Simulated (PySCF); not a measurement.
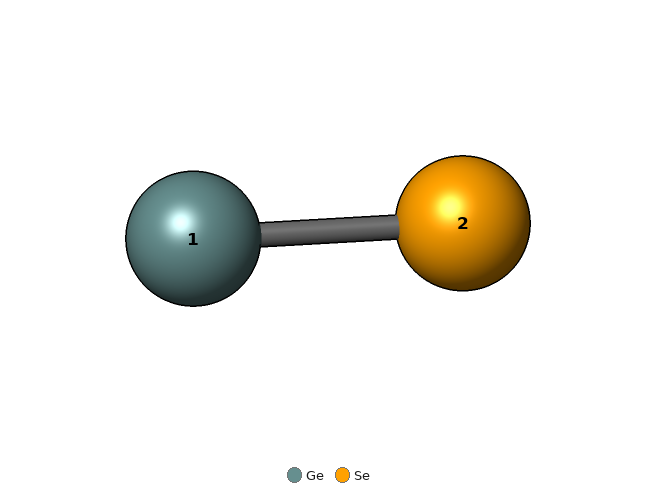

Atoms carry their numbers in the input. Computed geometry: PBE0-D3(BJ)/def2-SVP optimisation. No frequency run is at hand to confirm it as a minimum.

Which atoms are bonded, and how long are the bonds?

```json
{"bond": "Ge1–Se2", "length (Å)": "2.142"}
```

Run time: the PBE0-D3(BJ)/def2-SVP geometry optimisation behind this (2 atoms in its input) took 4.6 s of wall time on one thread (processor not recorded).
